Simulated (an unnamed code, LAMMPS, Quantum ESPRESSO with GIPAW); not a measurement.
# Melt-quench, DFT and GIPAW on a model titanosilicate glass, part 3 of 3

LAMMPS, the unnamed code and Quantum ESPRESSO with GIPAW; PBE.

So far. Step 3 (Electric field gradients): The largest coupling is 123.9 MHz, on Ba17 (Ba[8]).

### 5. GIPAW: job nmr

Level of this step: DFT, PBE, plane-wave PAW (pslibrary 1.0.0 recipes), scalar-relativistic, GIPAW shieldings (Quantum ESPRESSO with GIPAW).

Linear response to a magnetic field of long wavelength gives the induced current, and from it the shielding tensor of every atom at once.

The input, nmr.in:

```
&inputgipaw
  job = 'nmr'
  prefix = 'x'
  tmp_dir = './tmp/'
  restart_mode = 'from_scratch'
  verbosity = 'low'
  q_gipaw = 0.01
  spline_ps = .true.
  conv_threshold = 1.0d-12
  use_nmr_macroscopic_shape = .false.
  pawproj(1) = .true.
  pawproj(2) = .true.
  pawproj(3) = .true.
  pawproj(4) = .true.
/
```

Started as:

```console
$ mpirun -np 4 gipaw.x -in nmr.in > nmr.out
```

The program printed:

```text
[banner, memory and clock lines left out]
[a note of our patched build left out]

     Parallelizing q-star over 1 images

     IMPORTANT: XC functional enforced from input :
     Exchange-correlation= PBE
                           (   1   4   3   4   0   0   0)
     Any further DFT definition will be discarded
     Please, verify this is what you really want

     In Ba.pbe-spn-kjpaw_psl.1.0.0-gipaw.UPF the largest augmentation function (projectors 4 and 5, L = 2) is 15.9 times
     as large as its charge; the limit is 4.5
     Functions over the limit replaced by smooth ones with the moment of the charge, as in the saved run: 4

[...]
projs nearly linearly dependent: l=0  n1,n2= 1, 2  s=  0.99046270
[...]
alpha_pv=    112.9645 eV

     spline_ps is .false., expect some extrapolation errors

     q-space interpolation up to    66.00 Rydberg

     GIPAW job: nmr
     NMR macroscopic correction: no
[...]
Computing the magnetic susceptibility     isolve=0    ethr=  0.1000E-11
     Starting from scratch
     k-point #    1 of     1      pool #  1

     End of magnetic susceptibility calculation

     f-sum rule (1st term):
          -287.2333         -0.0321          0.2064
            -0.0314       -287.3617          0.0912
             0.2029          0.0964       -287.2973

     f-sum rule (2nd term):
            -5.1665          0.1051         -0.1365
             0.1055         -5.1051          0.0094
            -0.1370          0.0106         -5.1857

     f-sum rule (should be  -292.4444):
          -292.3999          0.0730          0.0699
             0.0741       -292.4668          0.1006
             0.0659          0.1070       -292.4830

[... susceptibilities left out ...]
     Contributions to the NMR chemical shifts: -------------------------------

     Macroscopic shape contribution in ppm:                    0.00
             0.0000          0.0000          0.0000
             0.0000          0.0000          0.0000
             0.0000          0.0000          0.0000

     Core contribution in ppm:

     Atom  1  Ti  pos: (  0.858976  0.051931  0.545580)  core sigma:        1409.38
     Atom  2  Ti  pos: (  0.323662  0.519015  0.551844)  core sigma:        1409.38
     Atom  3  Si  pos: (  0.646275  0.851996  0.793045)  core sigma:         837.79
     Atom  4  Si  pos: (  0.372997  0.695873  0.848321)  core sigma:         837.79
     Atom  5  Si  pos: (  0.301590  0.211627  0.249356)  core sigma:         837.79
     Atom  6  Si  pos: (  0.050332  0.728090  0.510588)  core sigma:         837.79
     Atom  7  Si  pos: (  0.200913  0.059398  0.921404)  core sigma:         837.79
[...]
Atom 12  Si  pos: (  0.859223  0.407135  0.170144)  core sigma:         837.79
     Atom 13  Ba  pos: (  0.628347  0.296704  0.892577)  core sigma:        6129.78
     Atom 14  Ba  pos: (  0.640667  0.328297  0.449653)  core sigma:        6129.78
     Atom 15  Ba  pos: (  0.042814  0.415193  0.793238)  core sigma:        6129.78
     Atom 16  Ba  pos: (  0.300677  0.090329  0.582182)  core sigma:        6129.78
     Atom 17  Ba  pos: (  0.665688  0.715139  0.261514)  core sigma:        6129.78
     Atom 18  O   pos: (  0.423925  0.180598  0.356906)  core sigma:         271.07
     Atom 19  O   pos: (  0.297205  0.090379  0.129644)  core sigma:         271.07
     Atom 20  O   pos: ( -0.049982  0.257069  0.544251)  core sigma:         271.07
     Atom 21  O   pos: (  0.991455  0.694929  0.341978)  core sigma:         271.07
     Atom 22  O   pos: (  0.655333  0.860778  0.030454)  core sigma:         271.07
[...]
Atom 46  O   pos: (  0.321464  0.360522  0.162132)  core sigma:         271.07

     Bare contribution in ppm:

     Atom  1  Ti  pos: (  0.858976  0.051931  0.545580)  bare sigma:        -257.01
[...]
Atom  2  Ti  pos: (  0.323662  0.519015  0.551844)  bare sigma:        -250.03
[...]
Atom 22  O   pos: (  0.655333  0.860778  0.030454)  Total sigma:          94.78
[...]
O      22    anisotropy:    131.34    eta:    0.3660
[...]
Atom 23  O   pos: (  0.404356  0.545459  0.358644)  Total sigma:          51.25
[...]
O      23    anisotropy:   -183.74    eta:    0.8796
[...]
Atom 24  O   pos: (  0.917646  0.563004  0.113249)  Total sigma:         185.17
[...]
O      24    anisotropy:     47.11    eta:    0.1844
[...]
Atom 25  O   pos: (  0.428371  0.382975  0.608119)  Total sigma:        -549.29
[...]
O      25    anisotropy:   1041.63    eta:    0.1309
[...]
Atom 26  O   pos: (  0.692543  0.104577  0.663735)  Total sigma:          39.37
[...]
O      26    anisotropy:    138.27    eta:    0.9441
[...]
Atom 27  O   pos: (  0.956881  0.590704  0.598607)  Total sigma:         159.87
[...]
O      27    anisotropy:     30.70    eta:    0.7610
[...]
Atom 28  O   pos: (  0.216932  0.710388  0.521011)  Total sigma:          89.29
[...]
O      28    anisotropy:    101.74    eta:    0.3109
[...]
Atom 29  O   pos: (  0.946222  0.385637  0.318383)  Total sigma:         193.20
[...]
O      29    anisotropy:     65.59    eta:    0.2918
[...]
Atom 30  O   pos: (  0.297992  0.577481  0.755599)  Total sigma:          46.49
[...]
O      30    anisotropy:   -229.68    eta:    0.2081
[...]
Atom 31  O   pos: (  0.774326  0.759415  0.715386)  Total sigma:         153.23
[...]
O      31    anisotropy:     46.91    eta:    0.8148
[...]
Atom 32  O   pos: (  0.148005  0.215199  0.333410)  Total sigma:         181.05
[...]
O      32    anisotropy:     50.97    eta:    0.0990
[...]
Atom 33  O   pos: (  0.889549  0.286205  0.060221)  Total sigma:          46.82
[...]
O      33    anisotropy:    119.39    eta:    0.9482
[...]
Atom 34  O   pos: (  0.502907  0.760811  0.755853)  Total sigma:         179.87
[...]
O      34    anisotropy:     62.15    eta:    0.2939
[...]
Atom 35  O   pos: (  0.274708  0.832977  0.875056)  Total sigma:         177.50
[...]
O      35    anisotropy:     49.47    eta:    0.4965
[...]
Atom 36  O   pos: (  0.183824  0.596025  0.187088)  Total sigma:         193.52
[...]
O      36    anisotropy:     78.17    eta:    0.1653
[...]
Atom 37  O   pos: (  1.009216  0.854401  0.565136)  Total sigma:         -22.76
[...]
O      37    anisotropy:    229.50    eta:    0.9804
[...]
Atom 38  O   pos: (  0.162385  0.419885  0.511348)  Total sigma:         -43.38
[...]
O      38    anisotropy:   -335.06    eta:    0.6611
[...]
Atom 39  O   pos: (  0.432465  0.601263  0.079992)  Total sigma:         186.43
[...]
O      39    anisotropy:     42.95    eta:    0.6828
[...]
Atom 40  O   pos: (  0.163537  0.173196  0.806786)  Total sigma:          92.36
[...]
O      40    anisotropy:    101.50    eta:    0.7055
[...]
Atom 41  O   pos: (  0.779129  0.039434  0.389839)  Total sigma:        -563.69
[...]
O      41    anisotropy:   1154.70    eta:    0.1933
[...]
Atom 42  O   pos: (  0.694579  0.425426  0.200705)  Total sigma:          61.49
[...]
O      42    anisotropy:   -133.39    eta:    0.3926
[...]
Atom 43  O   pos: (  0.693219  0.597998  0.498275)  Total sigma:          65.27
[...]
O      43    anisotropy:     98.22    eta:    0.8326
[...]
Atom 44  O   pos: (  0.759601  0.467352  0.738716)  Total sigma:          98.06
[...]
O      44    anisotropy:    119.73    eta:    0.3839
[...]
Atom 45  O   pos: (  0.050183  0.826893  0.098047)  Total sigma:         202.73
[...]
O      45    anisotropy:     76.40    eta:    0.2752
[...]
Atom 46  O   pos: (  0.321464  0.360522  0.162132)  Total sigma:         185.00
[...]
O      46    anisotropy:     72.66    eta:    0.0876
[...]
```

This build of gipaw.x prints that it isn't audited and that its numbers are no references by themselves.

The f-sum rule, a check on cutoff and mesh, is missed by at most 0.044 electrons on its diagonal, or 9.7e-4 an atom. Its off-diagonal terms don't vanish on a single k-point.

### 6. Sites, surroundings and shifts

A spectrum shows classes of sites and no single atoms, so each atom is labelled by its neighbours.

Reference lines, from the same functional and files: 29Si: δ = (307.6 − σ) / 1.246, zero at TMS, fitted to 11 measured sites in Al2Si2O5(OH)4, Al2SiO5, BaSiO3, Li2Si2O5, LiAlSi2O6, Mg3Si4O10(OH)2, Na2Si2O5, SiO2 and SrLi2SiO4 and others, with a scatter of 1.4 ppm (standard error over the points kept). Those crystals were relaxed in atoms and cell by the unnamed code on the PAW set used for this model (soft_1). The σ that goes into the line is σ_iso plus the shape term of a spherical sample, 7.3 ppm here. The silicon line rests on four-coordinate oxides alone.

The shieldings hold no macroscopic shape term. Neighbours count within bond cut-offs, each next neighbour once, also across a shared edge; Qn counts bridges to any network cation, and angles are those at anions between two network cations; modifiers count anions within a fixed reach (Li 2.6, Na and Ca 3.0, Sr 3.2, Ba 3.4, K 3.45 Å to O), and bonds to H stay out of an anion's mean; (×n) marks like atoms. Qn is a tetrahedron with n bridging anions; a number in brackets is a coordination number. C_Q is for 17O, 47Ti and 137Ba.

```csv
atom,surroundings,further,mean bond (Å),bridge angle (°),σ_iso (ppm),span (ppm),δ_iso (ppm),C_Q (MHz),η_Q
Ti1,Ti[5],next 4 Si (an anion bridges three) (a shared edge),1.958,120,-306,687,-,-39.1,0.74
Ti2,Ti[5],next 4 Si,1.959,137,-287,566,-,-84.0,0.60
Si3,Q3,"next 2 Si, 1 Ti (an anion bridges three) (a shared edge)",1.653,118,409.3,114.7,-87.5,-,-
Si4,Q4,"next 3 Si, 1 Ti",1.646,139,423.0,62.7,-98.5,-,-
Si5,Q3,next 3 Si,1.645,140,419.3,108.7,-95.5,-,-
Si6,Q4,"next 2 Si, 2 Ti",1.639,131,413.9,60.9,-91.2,-,-
Si7,Q3,next 3 Si,1.636,147,426.1,119.0,-100.9,-,-
Si8,Q4,next 4 Si,1.627,143,426.7,36.4,-101.4,-,-
Si9,Q2,"next 2 Si, 1 Ti (an anion bridges three)",1.656,128,411.8,130.6,-89.5,-,-
Si10,Q4,"next 3 Si, 1 Ti",1.643,141,424.7,59.9,-99.9,-,-
Si11,Q4,"next 2 Si, 2 Ti",1.639,145,427.2,37.5,-101.8,-,-
Si12,Q2,next 2 Si,1.641,139,408.0,107.5,-86.4,-,-
Ba13,Ba[5],-,2.743,-,5314,240,-,-36.4,0.70
Ba14,Ba[10],-,2.967,-,5141,176,-,48.2,0.61
Ba15,Ba[8],-,2.868,-,5178,364,-,94.2,0.35
Ba16,Ba[8],-,2.891,-,5180,646,-,-101.9,0.76
Ba17,Ba[8],-,2.913,-,5294,420,-,123.9,0.97
O18,non-bridging Si-O,near 2 Ba,1.592,-,93.0,-,-,-3.02,0.22
O19,bridging Si-O-Si,-,1.641,145,197.6,-,-,-5.78,0.26
O20,bridging Si-O-Ti,near 2 Ba,1.780,130,29.6,-,-,-3.63,0.54
O21,bridging Si-O-Si,near 1 Ba,1.641,142,193.1,-,-,-5.73,0.43
O22,non-bridging Si-O,near 2 Ba,1.589,-,94.8,-,-,-2.99,0.60
O23,bridging Si-O-Ti,near 2 Ba,1.825,132,51.3,-,-,-4.15,0.58
O24,bridging Si-O-Si,near 2 Ba,1.663,127,185.2,-,-,-4.73,0.13
O25,non-bridging Ti-O,near 2 Ba,1.735,-,-549.3,-,-,-1.13,0.97
O26,bridging Si-O-Ti,near 2 Ba,1.844,101,39.4,-,-,2.64,0.98
O27,bridging Si-O-Si,near 1 Ba,1.674,128,159.9,-,-,-5.14,0.58
O28,bridging Si-O-Ti,near 1 Ba,1.868,125,89.3,-,-,-3.57,0.64
O29,bridging Si-O-Si,near 1 Ba,1.640,151,193.2,-,-,-5.94,0.01
O30,bridging Si-O-Ti,near 1 Ba,1.832,132,46.5,-,-,4.26,0.99
O31,O on 3 (SiSiTi),-,1.893,-,153.2,-,-,-4.73,0.90
O32,bridging Si-O-Si,near 1 Ba,1.667,140,181.1,-,-,-6.08,0.23
O33,non-bridging Si-O,near 2 Ba,1.596,-,46.8,-,-,-2.75,0.26
O34,bridging Si-O-Si,near 1 Ba,1.662,135,179.9,-,-,-5.40,0.38
O35,bridging Si-O-Si,near 1 Ba,1.652,161,177.5,-,-,-6.10,0.16
O36,bridging Si-O-Si,-,1.626,170,193.5,-,-,-6.40,0.08
O37,bridging Si-O-Ti,near 1 Ba,1.769,130,-22.8,-,-,2.95,0.99
O38,bridging Si-O-Ti,near 1 Ba,1.751,159,-43.4,-,-,-4.17,0.55
O39,bridging Si-O-Si,near 1 Ba,1.675,128,186.4,-,-,-5.78,0.44
O40,non-bridging Si-O,near 2 Ba,1.592,-,92.4,-,-,-3.12,0.23
O41,non-bridging Ti-O,near 2 Ba,1.685,-,-563.7,-,-,-1.09,0.55
O42,non-bridging Si-O,near 3 Ba,1.617,-,61.5,-,-,-2.47,0.19
O43,non-bridging Si-O,near 2 Ba,1.599,-,65.3,-,-,-2.79,0.04
O44,non-bridging Si-O,near 3 Ba,1.604,-,98.1,-,-,-2.95,0.23
O45,bridging Si-O-Si,-,1.634,134,202.7,-,-,-5.72,0.39
O46,bridging Si-O-Si,-,1.657,135,185.0,-,-,-5.41,0.32
```

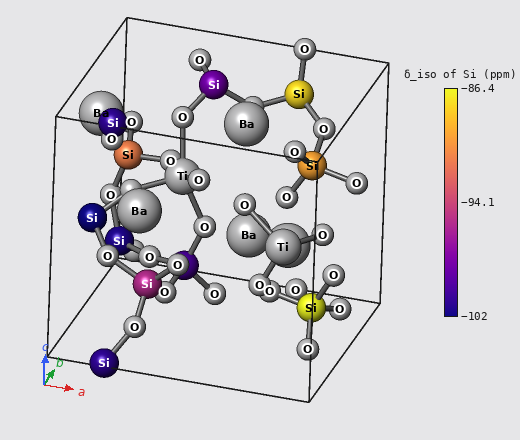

The Si atoms coloured by δ_iso. Some periodic images of atoms are drawn too.

Gathered by surroundings (P_Q = |C_Q| (1 + η²/3)^½):

```csv
nucleus,surroundings,atoms,scale,mean (ppm),range (ppm),mean P_Q (MHz)
29Si,Q2,2,δ_iso,-88.0,-89.5 to -86.4,-
29Si,Q3,3,δ_iso,-94.6,-100.9 to -87.5,-
29Si,Q4,5,δ_iso,-98.5,-101.8 to -91.2,-
17O,non-bridging Ti-O,2,σ_iso,-556.5,-563.7 to -549.3,1.22
17O,bridging Si-O-Ti,7,σ_iso,27.1,-43.4 to 89.3,3.96
17O,non-bridging Si-O,7,σ_iso,78.8,46.8 to 98.1,2.91
17O,O on 3 (SiSiTi),1,σ_iso,153.2,-,5.33
17O,bridging Si-O-Si,12,σ_iso,186.3,159.9 to 202.7,5.78
47Ti,Ti[5],2,σ_iso,-296,-306 to -287,65.74
137Ba,Ba[10],1,σ_iso,5141,-,51.10
137Ba,Ba[8],3,σ_iso,5217,5178 to 5294,116.51
137Ba,Ba[5],1,σ_iso,5314,-,39.26
```

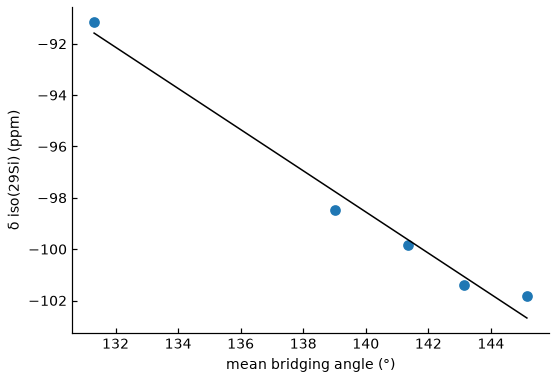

δ_iso of the Q4 sites against their mean bridging angle, with a straight-line fit.

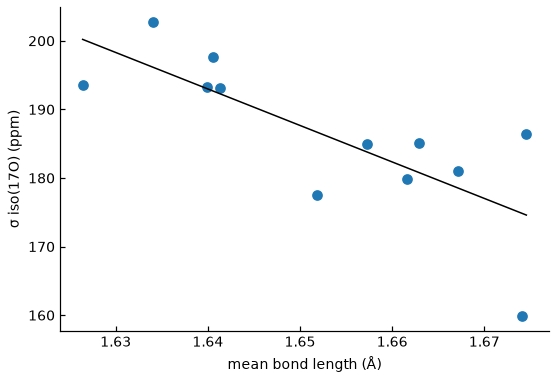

σ_iso of the bridging Si-O-Si sites against their mean bond length, with a straight-line fit.

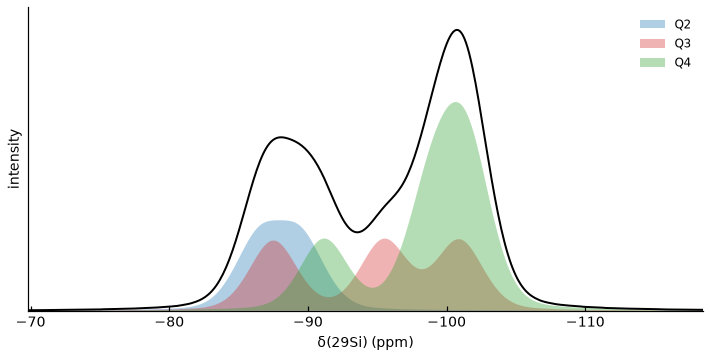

Simulated spectrum: 29Si MAS at 30 kHz, 11.7 T (99.0 MHz), lines broadened by 4 ppm; rigid lattice, with dipolar and J couplings left out. Well-separated maxima, weaker and overlapping ones left out (ppm: height): -88.0: 0.62, -100.7: 1.00.

### 7. Summary of results

* non-bridging anions per network cation: 0.75
* 29Si in Q2: 2 atoms, mean δ_iso -88.0 ppm
* 29Si in Q3: 3 atoms, mean δ_iso -94.6 ppm
* 29Si in Q4: 5 atoms, mean δ_iso -98.5 ppm
* 17O, non-bridging Ti-O: 2 atoms, mean σ_iso -556.5 ppm, mean P_Q 1.22 MHz
* 17O, bridging Si-O-Ti: 7 atoms, mean σ_iso 27.1 ppm, mean P_Q 3.96 MHz
* 17O, non-bridging Si-O: 7 atoms, mean σ_iso 78.8 ppm, mean P_Q 2.91 MHz
* 17O, O on 3 (SiSiTi): 1 atom, mean σ_iso 153.2 ppm, mean P_Q 5.33 MHz
* 17O, bridging Si-O-Si: 12 atoms, mean σ_iso 186.3 ppm, mean P_Q 5.78 MHz
* 47Ti, Ti with 5 neighbours: 2 atoms, mean σ_iso -296 ppm, mean P_Q 65.74 MHz
* 137Ba, Ba with 10 neighbours: 1 atom, mean σ_iso 5141 ppm, mean P_Q 51.10 MHz
* 137Ba, Ba with 8 neighbours: 3 atoms, mean σ_iso 5217 ppm, mean P_Q 116.51 MHz
* 137Ba, Ba with 5 neighbours: 1 atom, mean σ_iso 5314 ppm, mean P_Q 39.26 MHz

The 46 atoms fall into 12 classes of surroundings; 29Si covers δ_iso -101.8 to -86.4 ppm over Q2, Q3 and Q4. The mean 29Si shift falls with the number of bridging anions, by 4 to 7 ppm per bridge from Q2 to Q4, the order on which Qn assignments rest, though the sites also differ in their next neighbours, which move the shift too. Non-bridging oxygens have smaller couplings than bridging ones (mean P_Q 2.5 against 5.1 MHz), as their bonds to the modifiers are more ionic. Over the 5 sites of class Q4, δ_iso falls with the mean bridging angle, by 0.80 ppm for each degree (correlation -0.99; few points, so a rough guide). Over the 12 sites of class bridging Si-O-Si, σ_iso falls with the mean bond length, by 5.3 ppm for each 0.01 Å (correlation -0.76). The cell grew by 5.9 % in volume. The shares of structural units belong to this one small cell, cooled at 50 K/ps, and are not those of a real glass; strain and the lack of motion tend to raise C_Q of tetrahedral and modifier sites. In tests on four oxide crystals this set-up gave field gradients 4 to 9 % above those of a second PAW code at oxygen, and 6 % below at Al in corundum. Spin-orbit coupling is missing, which matters for the heavy atoms and their light neighbours. Semilocal functionals place the empty d states of Ba and Ti too low, which deshields neighbouring O and F too much. The response used a single k-point, (¼, ¼, ¼). In tests on three oxide cells of about 25 atoms that left errors of 1 to 3.5 ppm on Si and Al, under 1 ppm on B, Li and H and 5 to 12 ppm on O (r.m.s., against a shifted 2×2×2 mesh); other nuclei were not tested. Spans missed by up to 10 ppm on Si and Al and by tens of ppm on O, so none are given for anions.

[Banner, clock, file and message-heading lines were taken out of the pw.x and gipaw.x logs.]

[Logs are printed without paths, hosts, clocks, repeated set-up lines and the standing remarks that a program may print on its own settings, such as how far it seeks lower states.]

[Hosts, paths, dates, database ids (printed as entryN), source tags and the programs' standing remarks are cut or masked in the printed files.]

[Where a shifted k mesh is named, it is that of the shielding runs; field gradients and relaxations by the unnamed code can have run on the unshifted mesh.]

[This study's Quantum ESPRESSO runs used a patched development version (8.0dev).]
